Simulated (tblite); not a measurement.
## Geometry relaxation of C$_{4}$H$_{11}$FO$_{2}$Si

C$_{4}$H$_{11}$FO$_{2}$Si, computed with GFN2-xTB geometry optimisation, gas phase (tblite 0.8.0).

It belongs to a series of runs on one base structure; here: Cl replaced by F.

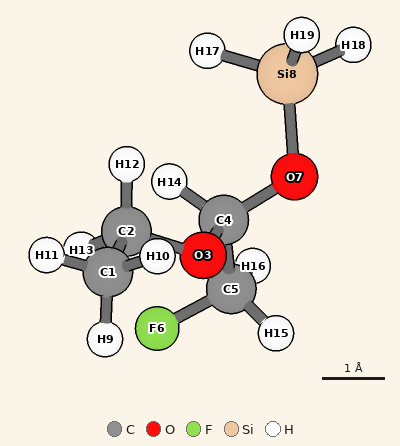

Figure 1. The structure as given in the input (ball-and-stick view, seen at a tilt; atoms are numbered from 1 in the order of the input).

Input file:
```
{"job": {"kind": "relax", "xc": "GFN2-xTB", "basis": "xTB"}, "charge": 0, "multiplicity": 1}
C      2.721600    -0.567900     0.611300
C      1.341000    -0.626400    -0.053600
O      0.677700     0.521800     0.284400
C     -0.603500     0.530300    -0.305600
C     -0.607000     1.654600    -1.287500
F      0.372700     1.412200    -2.226300
O     -1.512000     0.667700     0.714200
Si    -2.575300    -0.640700     0.936100
H      3.259800     0.280500     0.118400
H      2.577800    -0.403400     1.700600
H      3.308900    -1.470200     0.378200
H      0.836900    -1.505700     0.429700
H      1.464900    -0.716400    -1.119200
H     -0.674800    -0.446100    -0.863700
H     -0.318000     2.582500    -0.754800
H     -1.614500     1.775300    -1.726100
H     -2.420200    -1.640500    -0.108000
H     -3.981300    -0.160600     1.010800
H     -2.264600    -1.237700     2.253500
```

The first line tells a small driver script what to run in tblite; the rest is the geometry in Å.

Run on 1 CPU thread, shared host.

Run as:
```bash
OMP_NUM_THREADS=1 python <driver script> task.json out
```

What the program printed:
```
step      E/eV     max force
  0    -783.64774    2.754
  1    -783.90015    1.479
  2    -784.00441    0.673
  3    -784.05486    0.585
  4    -784.10073    0.397
  5    -784.12308    0.340
  6    -784.14252    0.356
  7    -784.16035    0.283
  8    -784.17521    0.257
  9    -784.18712    0.246
 10    -784.19868    0.278
 11    -784.21018    0.273
 12    -784.22093    0.239
 13    -784.22898    0.201
 14    -784.23470    0.190
 15    -784.24038    0.219
 16    -784.24658    0.187
 17    -784.25252    0.201
 18    -784.25826    0.185
 19    -784.26386    0.178
 20    -784.26961    0.187
 21    -784.27577    0.159
 22    -784.28126    0.146
 23    -784.28548    0.129
 24    -784.28910    0.120
 25    -784.29247    0.142
 26    -784.29536    0.120
 27    -784.29754    0.105
 28    -784.29924    0.116
 29    -784.30099    0.132
 30    -784.30314    0.144
 31    -784.30540    0.109
 32    -784.30725    0.093
 33    -784.30876    0.093
 34    -784.31034    0.121
 35    -784.31215    0.122
 36    -784.31406    0.089
 37    -784.31577    0.086
 38    -784.31721    0.092
 39    -784.31853    0.087
 40    -784.31994    0.084
 41    -784.32151    0.083
 42    -784.32326    0.110
 43    -784.32523    0.111
 44    -784.32737    0.108
 45    -784.32971    0.129
 46    -784.33241    0.145
 47    -784.33610    0.223
 48    -784.34058    0.209
 49    -784.34520    0.140
 50    -784.34889    0.136
 51    -784.35195    0.138
 52    -784.35480    0.154
 53    -784.35807    0.175
 54    -784.36101    0.138
 55    -784.36352    0.098
 56    -784.36510    0.098
 57    -784.36631    0.098
 58    -784.36744    0.087
 59    -784.36862    0.097
 60    -784.36986    0.085
 61    -784.37123    0.085
 62    -784.37250    0.081
 63    -784.37349    0.063
 64    -784.37419    0.061
 65    -784.37475    0.050
 66    -784.37533    0.063
 67    -784.37600    0.070
 68    -784.37678    0.085
 69    -784.37770    0.088
 70    -784.37865    0.075
 71    -784.37955    0.070
 72    -784.38055    0.090
 73    -784.38194    0.108
 74    -784.38373    0.099
 75    -784.38538    0.087
 76    -784.38660    0.074
 77    -784.38750    0.060
 78    -784.38839    0.077
 79    -784.38965    0.089
 80    -784.39118    0.097
 81    -784.39276    0.096
 82    -784.39416    0.071
 83    -784.39530    0.083
 84    -784.39631    0.075
 85    -784.39734    0.078
 86    -784.39849    0.088
 87    -784.39981    0.088
 88    -784.40130    0.104
 89    -784.40288    0.086
 90    -784.40388    0.074
 91    -784.40462    0.071
 92    -784.40512    0.069
 93    -784.40547    0.049
 94    -784.40569    0.031
 95    -784.40582    0.023
 96    -784.40591    0.021
 97    -784.40603    0.023
 98    -784.40622    0.043
 99    -784.40648    0.053
100    -784.40679    0.046
101    -784.40713    0.055
102    -784.40760    0.057
103    -784.40830    0.081
104    -784.40919    0.096
105    -784.40995    0.064
106    -784.41032    0.043
107    -784.41052    0.033
108    -784.41078    0.053
109    -784.41114    0.080
110    -784.41163    0.071
111    -784.41216    0.050
112    -784.41254    0.039
113    -784.41277    0.042
114    -784.41300    0.036
115    -784.41321    0.027
116    -784.41343    0.031
117    -784.41373    0.038
118    -784.41415    0.044
119    -784.41458    0.042
120    -784.41488    0.037
121    -784.41504    0.032
122    -784.41518    0.032
123    -784.41535    0.028
124    -784.41557    0.023
125    -784.41569    0.028
126    -784.41580    0.031
127    -784.41593    0.024
128    -784.41614    0.029
129    -784.41642    0.042
130    -784.41684    0.057
131    -784.41728    0.075
132    -784.41792    0.064
133    -784.41859    0.067
134    -784.41991    0.081
135    -784.42090    0.058
136    -784.42146    0.135
137    -784.42286    0.140
138    -784.42436    0.058
139    -784.42209    0.258
140    -784.42647    0.073
141    -784.42781    0.050
142    -784.42051    0.432
143    -784.42967    0.051
144    -784.43096    0.063
145    -784.42820    0.357
146    -784.43391    0.071
147    -784.43540    0.080
148    -784.43294    0.306
149    -784.43830    0.069
150    -784.43946    0.077
151    -784.43998    0.232
152    -784.44254    0.060
153    -784.44353    0.086
154    -784.44618    0.141
155    -784.44834    0.137
156    -784.45147    0.136
157    -784.45057    0.285
158    -784.45482    0.183
159    -784.45713    0.129
160    -784.46091    0.191
161    -784.46436    0.191
162    -784.46927    0.179
163    -784.47149    0.181
164    -784.47057    0.326
165    -784.47792    0.179
166    -784.48107    0.133
167    -784.48553    0.195
168    -784.48798    0.124
169    -784.49078    0.097
170    -784.49215    0.185
171    -784.49475    0.106
172    -784.49561    0.076
173    -784.49647    0.056
174    -784.49671    0.068
175    -784.49702    0.042
176    -784.49733    0.036
177    -784.49755    0.030
178    -784.49773    0.030
179    -784.49796    0.026
180    -784.49816    0.029
181    -784.49838    0.032
182    -784.49862    0.033
183    -784.49887    0.032
184    -784.49915    0.033
185    -784.49946    0.042
186    -784.49978    0.042
187    -784.50004    0.031
188    -784.50023    0.034
189    -784.50037    0.032
190    -784.50054    0.023
191    -784.50069    0.022
192    -784.50084    0.031
193    -784.50100    0.036
194    -784.50118    0.040
195    -784.50135    0.032
196    -784.50147    0.021
197    -784.50155    0.017
198    -784.50162    0.015
199    -784.50170    0.016
200    -784.50176    0.019
201    -784.50182    0.016
202    -784.50188    0.016
203    -784.50196    0.017
204    -784.50207    0.023
205    -784.50224    0.023
206    -784.50246    0.033
207    -784.50274    0.035
208    -784.50314    0.048
209    -784.50357    0.049
210    -784.50407    0.049
211    -784.50458    0.055
212    -784.50498    0.041
213    -784.50515    0.042
214    -784.50527    0.025
215    -784.50540    0.018
216    -784.50545    0.016
217    -784.50551    0.014
218    -784.50554    0.011
219    -784.50557    0.009
```

Trajectory as extended XYZ (Å, eV, eV/Å), 5 of the 220 frames kept, from step=0 to step=219:
```
19
Properties=species:S:1:pos:R:3:forces:R:3 step=0 energy=-783.64774
C     2.7216   -0.5679    0.6113    0.5350   0.6360  -0.5420
C     1.3410   -0.6264   -0.0536    1.4930  -1.5490   1.7200
O     0.6777    0.5218    0.2844   -0.6810   0.7470  -0.0610
C    -0.6035    0.5303   -0.3056    1.0770  -0.7700   0.5090
C    -0.6070    1.6546   -1.2875   -0.3160   1.2680  -0.0300
F     0.3727    1.4122   -2.2263   -0.6840   0.0980  -0.0130
O    -1.5120    0.6677    0.7142   -1.5770  -1.5100  -0.5960
Si   -2.5753   -0.6407    0.9361   -0.0760   0.9010   1.0910
H     3.2598    0.2805    0.1184   -0.3040  -0.5030   0.8340
H     2.5778   -0.4034    1.7006    0.4020  -0.1200  -0.8890
H     3.3089   -1.4702    0.3782   -0.4030   0.2840   0.3950
H     0.8369   -1.5057    0.4297   -0.0600   0.1930  -0.7380
H     1.4649   -0.7164   -1.1192   -0.1160  -0.3130  -0.5770
H    -0.6748   -0.4461   -0.8637   -0.4320   0.7050   0.2230
H    -0.3180    2.5825   -0.7548   -0.1120  -0.2480  -0.2710
H    -1.6145    1.7753   -1.7261    0.5350  -0.0440  -0.3300
H    -2.4202   -1.6405   -0.1080    0.0400  -0.0070  -0.1750
H    -3.9813   -0.1606    1.0108    0.5770   0.0860  -0.2310
H    -2.2646   -1.2377    2.2535    0.0980   0.1440  -0.3190
19
Properties=species:S:1:pos:R:3:forces:R:3 step=55 energy=-784.36352
C     2.5941   -0.5479    0.7584    0.0270  -0.0240   0.0260
C     1.2625   -0.8192    0.0771    0.0210   0.0340  -0.0170
O     0.5193    0.3860    0.1470    0.0370   0.0570   0.0700
C    -0.6161    0.5004   -0.6452    0.0190  -0.0260   0.0170
C    -0.5872    1.8662   -1.3428   -0.0140   0.0070   0.0190
F     0.2188    1.8144   -2.4486    0.0010  -0.0160   0.0230
O    -1.7718    0.4403    0.1091   -0.0400   0.0890   0.0110
Si   -2.3916   -0.7614    1.0114   -0.0280  -0.0500  -0.0190
H     3.0606    0.3243    0.3077   -0.0120  -0.0310  -0.0200
H     2.4374   -0.3436    1.8126   -0.0130   0.0000   0.0330
H     3.2541   -1.4023    0.6517    0.0090  -0.0520   0.0010
H     0.7299   -1.6499    0.5655   -0.0280   0.0920   0.0080
H     1.4218   -1.0840   -0.9754    0.0180  -0.0360  -0.0700
H    -0.6322   -0.2897   -1.4137    0.0070  -0.0590  -0.0650
H    -0.1719    2.6103   -0.6601   -0.0150   0.0440  -0.0120
H    -1.5890    2.1436   -1.6771   -0.0240   0.0080   0.0060
H    -2.6222   -1.9138    0.1293   -0.0110  -0.0320   0.0780
H    -3.5984   -0.0892    1.4661    0.0200  -0.0190  -0.0430
H    -1.5278   -1.1753    2.1194    0.0270   0.0140  -0.0450
19
Properties=species:S:1:pos:R:3:forces:R:3 step=110 energy=-784.41163
C     2.4846   -0.6832    0.8370    0.0050  -0.0170  -0.0060
C     1.2030   -0.8059    0.0280    0.0050  -0.0070   0.0070
O     0.6042    0.4793   -0.0440   -0.0140  -0.0140  -0.0020
C    -0.5801    0.5656   -0.7627   -0.0080   0.0120  -0.0110
C    -0.6753    1.9788   -1.3534   -0.0020  -0.0020   0.0000
F     0.1003    2.0732   -2.4764    0.0110   0.0010   0.0170
O    -1.7104    0.3726    0.0146    0.0080   0.0040  -0.0100
Si   -2.1723   -0.7950    1.0447   -0.0450   0.0290   0.0460
H     3.1763   -0.0104    0.3371   -0.0320   0.0120   0.0160
H     2.2636   -0.2861    1.8245   -0.0060  -0.0040  -0.0380
H     2.9512   -1.6592    0.9407   -0.0160   0.0020  -0.0080
H     0.5187   -1.5230    0.5037    0.0040   0.0240  -0.0010
H     1.4214   -1.1633   -0.9899   -0.0050   0.0170   0.0100
H    -0.5859   -0.1703   -1.5899    0.0310   0.0150   0.0030
H    -0.3078    2.7096   -0.6279   -0.0020  -0.0290  -0.0240
H    -1.7059    2.1960   -1.6472    0.0070  -0.0190   0.0280
H    -2.1836   -2.1011    0.3777    0.0220  -0.0300  -0.0070
H    -3.5048   -0.3017    1.3540    0.0200   0.0130  -0.0250
H    -1.3068   -0.8667    2.2221    0.0180  -0.0080   0.0050
19
Properties=species:S:1:pos:R:3:forces:R:3 step=164 energy=-784.47057
C     2.4103   -0.8697    0.8131   -0.0010   0.0670   0.1000
C     1.2547   -0.9326   -0.1734    0.0310  -0.0080   0.0330
O     0.5289    0.2834   -0.0808   -0.0190  -0.0270   0.0000
C    -0.5458    0.4041   -0.9483    0.0050   0.1020  -0.0590
C    -0.8130    1.9051   -1.1192    0.0340   0.1360  -0.0440
F     0.0326    2.4433   -2.0613   -0.1820  -0.1260   0.2260
O    -1.6957   -0.2139   -0.4857    0.0640  -0.0150   0.1180
Si   -2.0689   -0.4696    1.0862   -0.0320   0.1880   0.2290
H     2.9903    0.0405    0.6596   -0.0940  -0.1080  -0.0570
H     2.0276   -0.8600    1.8318    0.0040   0.0160  -0.0460
H     3.0588   -1.7317    0.6889   -0.0130  -0.0180  -0.0330
H     0.5906   -1.7743    0.0572    0.0330  -0.0770  -0.0050
H     1.6212   -1.0553   -1.2022    0.0430   0.0210  -0.0120
H    -0.3183   -0.0342   -1.9390    0.0360   0.0200   0.0590
H    -0.6310    2.4232   -0.1666   -0.0350  -0.0940  -0.2200
H    -1.8396    2.0525   -1.4683    0.0620   0.0560   0.0080
H    -1.3358   -1.6338    1.6247   -0.1400   0.1640  -0.0920
H    -3.5137   -0.6794    0.9489    0.2560  -0.0350  -0.0170
H    -1.7631    0.7116    1.9269   -0.0520  -0.2620  -0.1870
19
Properties=species:S:1:pos:R:3:forces:R:3 step=219 energy=-784.50557
C     2.3404   -1.0033    0.8190    0.0000   0.0060  -0.0040
C     1.2853   -0.9258   -0.2703   -0.0040   0.0010   0.0020
O     0.6015    0.3147   -0.1440    0.0020  -0.0040  -0.0040
C    -0.5186    0.4369   -0.9546    0.0000  -0.0010   0.0040
C    -0.8593    1.9264   -1.0666   -0.0010  -0.0050   0.0010
F    -0.0926    2.5209   -2.0291    0.0050   0.0010  -0.0010
O    -1.6043   -0.2571   -0.4510    0.0010  -0.0030  -0.0010
Si   -1.9960   -0.3876    1.1297   -0.0050   0.0010  -0.0040
H     3.0191   -0.1598    0.7326    0.0030   0.0010   0.0000
H     1.8674   -0.9689    1.7966    0.0080  -0.0020  -0.0010
H     2.9025   -1.9280    0.7229   -0.0060   0.0020   0.0030
H     0.5710   -1.7539   -0.1766    0.0040   0.0010  -0.0020
H     1.7499   -0.9772   -1.2661   -0.0060  -0.0050   0.0040
H    -0.3192    0.0395   -1.9663    0.0000   0.0040   0.0000
H    -0.6496    2.4265   -0.1182    0.0010  -0.0010   0.0030
H    -1.9065    2.0443   -1.3567   -0.0010   0.0020   0.0000
H    -1.0018   -1.1418    1.8944    0.0000   0.0060  -0.0020
H    -3.2357   -1.1261    0.9510    0.0010  -0.0020   0.0000
H    -2.1633    0.9296    1.7460    0.0000  -0.0030   0.0030
```

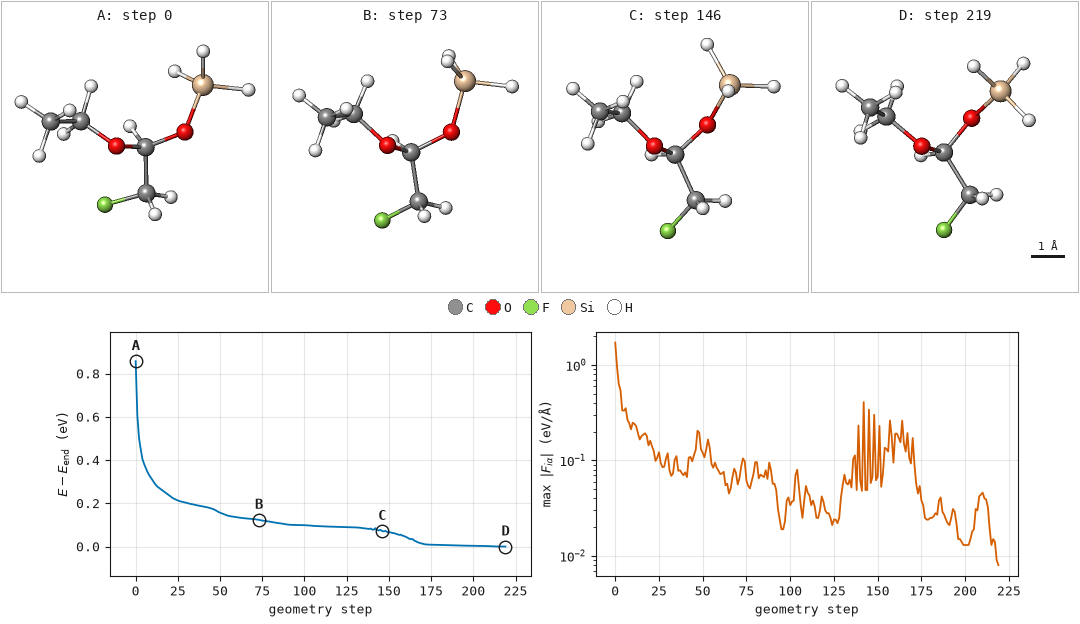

Figure 2. Frames of the relaxation (ball-and-stick view, seen at a tilt) above the curves, on which the letters mark them (steps are counted from 0).

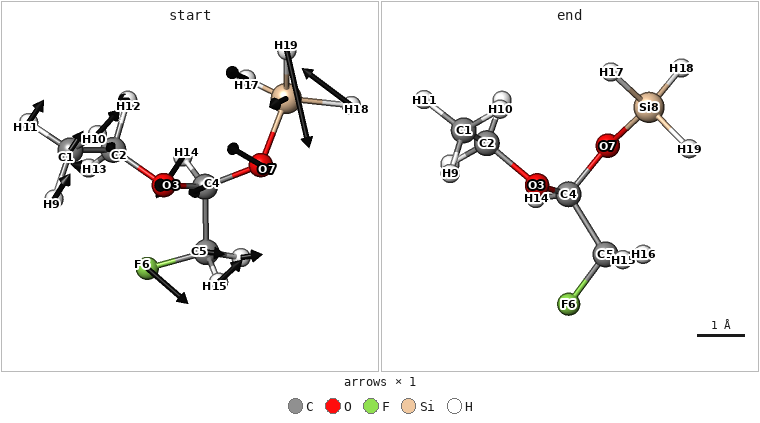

Figure 3. Before (left) and after (right) the relaxation, at one scale (ball-and-stick view, seen at a tilt). The black arrows give the displacements, at true length. The energy falls by 0.858 eV in 219 geometry steps. Largest force component: 1.7 eV/Å at the start, 0.008 eV/Å at the end. H17 moves most after the best rigid fit: 2.55 Å. By element the largest moves are H 2.55 Å, O 1.55 Å, F 1.19 Å, C 0.68 Å, Si 0.65 Å. Among the contacts that change: O7–Si8 1.701 → 1.634 Å, C2–O3 1.368 → 1.422 Å, C4–C5 1.493 → 1.532 Å, Si8–H18 1.488 → 1.454 Å. Among the angles that change: O7–Si8–H18 110.4° → 97.2°, C4–O7–Si8 115.7° → 125.5°, H18–Si8–H19 106.5° → 114.3°. (Atoms are counted from 1 in the order of the input.)

Summary:

| quantity | value |
| --- | --- |
| outcome | converged |
| total energy | −784.5056 eV |
| wall time | 1.3 s |
| peak memory | 0.18 GiB |

Hardware: one thread of Arm Neoverse V2. The machine was shared with other jobs.
